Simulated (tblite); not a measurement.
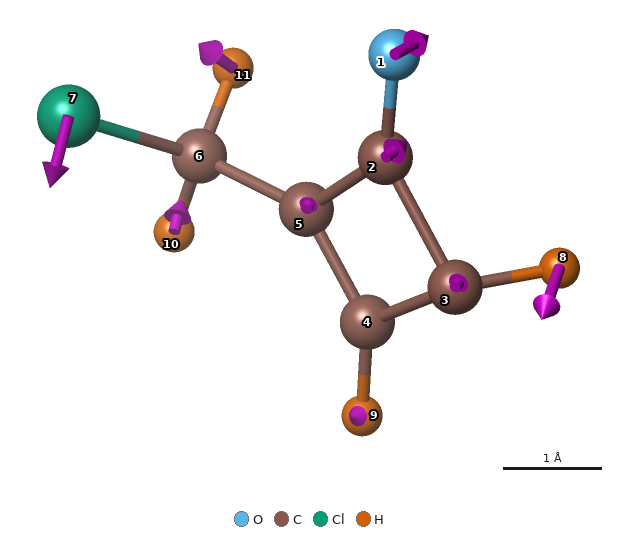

A relaxation of C$_{5}$H$_{4}$ClO (multiplicity 2). The starting structure is drawn; purple arrows show the displacements, at their true length. The two geometries are superimposed by the best rigid fit.

Style: ball-and-stick. Shown at a tilt.

These are results of GFN2-xTB geometry optimisation, gas phase in tblite 0.8.0, not measurements. 

> What did the optimiser do to the structure, and how much energy did it gain?

After 82 geometry steps the energy has fallen by 1.037 eV. H8 moves most after the best rigid fit: 0.87 Å. By element the largest moves are H 0.87 Å, Cl 0.77 Å, O 0.60 Å, C 0.38 Å. Among the contacts that change: C4–C5 1.311 → 1.414 Å, C3–C4 1.483 → 1.387 Å, C6–Cl7 1.780 → 1.841 Å, C3–H8 1.121 → 1.070 Å. Bond angles that change, for instance: C2–C3–H8 106.9° → 135.1°, C4–C3–H8 114.9° → 135.3°, Cl7–C6–H10 113.6° → 104.6°. Among other motions, torsion angles change about C5–C6 by about 35°.

Cost: the GFN2-xTB geometry optimisation behind this (11 atoms in its input) needed 0.35 s on one thread of Arm Neoverse V2, with a peak memory of 0.18 GiB. The host was shared with other jobs, which can slow a run.
